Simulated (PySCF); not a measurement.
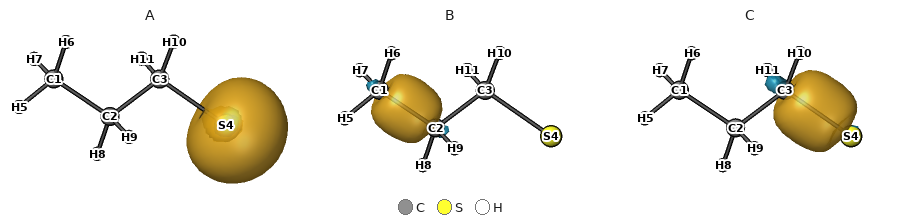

*C₃H₇S, charge −1, SMILES `CCC[S-]`. Pipek–Mezey orbitals, occupied; each surface holds about 70 % of the orbital's density. Energies are diagonal elements of the Fock matrix.*

Level of theory: B3LYP/6-31G* (PySCF), at a geometry from GFN2-xTB. No frequency check shows the geometry to be a minimum. GFN2-xTB bond lengths at metals and heavier atoms can be off by up to 0.1 Å and shapes distorted, which carries into these values. The basis has no diffuse functions, which an anion needs.

The calculation's input:

```python
import numpy as np
from pyscf import gto, scf, dft, lo
from pyscf.data.elements import chemcore

def solve(mol, dm0=None, hcore=None):
    mf = (dft.UKS if mol.spin else dft.RKS)(mol, xc='b3lyp')
    mf.grids.level = 3
    mf = mf.density_fit(auxbasis='def2-universal-jkfit')
    mf.conv_tol, mf.max_cycle = 1e-8, 80
    if hcore is not None:
        mf.get_hcore = lambda *args: hcore
    mf.kernel(dm0)
    if not mf.converged:
        mf = mf.newton().run(mf.mo_coeff, mf.mo_occ, max_cycle=30)
    assert mf.converged, 'SCF not converged'
    return mf

mol = gto.M(atom='''
C     -2.35880     0.06061     0.00096
C     -0.93892    -0.49971    -0.00152
C      0.12846     0.58989    -0.00257
S      1.79557    -0.10720     0.00063
H     -3.09822    -0.74222    -0.00008
H     -2.52229     0.67741     0.88614
H     -2.52403     0.68121    -0.87860
H     -0.79017    -1.12843    -0.88294
H     -0.78844    -1.13222     0.87928
H      0.00567     1.22543     0.89125
H      0.00392     1.22925    -0.88633
''', basis='6-31g*', charge=-1, spin=0, verbose=4)
mf = solve(mol)
occ_all = mf.mo_coeff[:, mf.mo_occ > 0]
occ = occ_all[:, chemcore(mol):]
pm = lo.PM(mol, occ, pop_method='meta_lowdin')
loc = pm.kernel()
for _ in range(5):
    new, stable = pm.stability_jacobi(return_status=True)
    if stable:
        break
    loc = pm.kernel(new)
fock, s = mf.get_fock(), mf.get_ovlp()
ortho = lo.orth_ao(mol, 'meta_lowdin')
labels = mol.ao_labels(fmt=None)
vir = loc[:, :0]
both = np.hstack([loc, vir])
p = (ortho.T @ s @ both) ** 2
pop = np.array([p[[l[0] == a for l in labels]].sum(0) for a in range(mol.natm)])
spd = np.array([[p[[l[0] == a and l[2][-1] == k for l in labels]].sum(0) for k in 'spd'] for a in range(mol.natm)])
eps = np.einsum('pi,pq,qi->i', both, fock, both)
for i in np.argsort(eps):
    top = np.argsort(-pop[:, i])[:3]
    print('%3d %s %9.4f Eh ' % (i + 1, 'occ' if i < loc.shape[1] else 'vir', eps[i]), '  '.join('%s%d %.3f' % (mol.atom_symbol(a), a + 1, pop[a, i]) for a in top))
np.savez('result.npz', c=both, nocc=loc.shape[1], pop=pop, spd=spd, eps=eps, e=mf.e_tot)
```

Command:

```sh
OMP_NUM_THREADS=1 python input.py
```

The run took 9.1 s on 1 thread of AMD EPYC 7R43 64-Core Processor (Zen 3) (shared host), peak memory 0.37 GiB.

### Name the orbitals, with their atomic make-up and energies.

By panel:
- A: lone pair on S4 (s-type) (S4 100 %; −7.4 eV)
- B: σ bond C1–C2 (C1 52 %, C2 47 %; −9.3 eV)
- C: σ bond C3–S4 (C3 54 %, S4 45 %; −6.8 eV)
